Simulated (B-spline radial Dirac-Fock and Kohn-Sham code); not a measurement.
The ion Pa⁴⁺ in the configuration [Rn] 5f1, inside a Watson sphere of charge −4 and radius 2.7 Å that stands in for a crystal. The calculation used the impulse approximation on Dirac–Fock orbitals (average of configuration) (a B-spline radial code). Open shells are averaged over j.

Before looking at the plot, say what to expect. Its caption: Compton profiles of the subshells 5f7/2 and 6p1/2, per electron.

5f7/2: J(0) = 0.184, half width 2.5 a.u., ⟨p⟩ = 3.61 a.u.; 6p1/2: J(0) = 0.374, half width 1.1 a.u., ⟨p⟩ = 2.28 a.u. Of these the tallest at pz = 0 is 6p1/2.

The result:

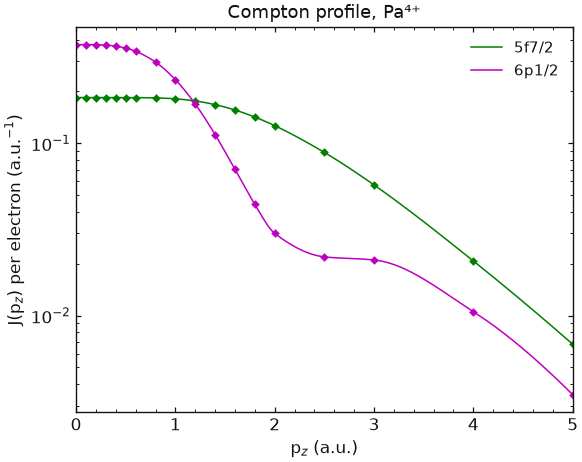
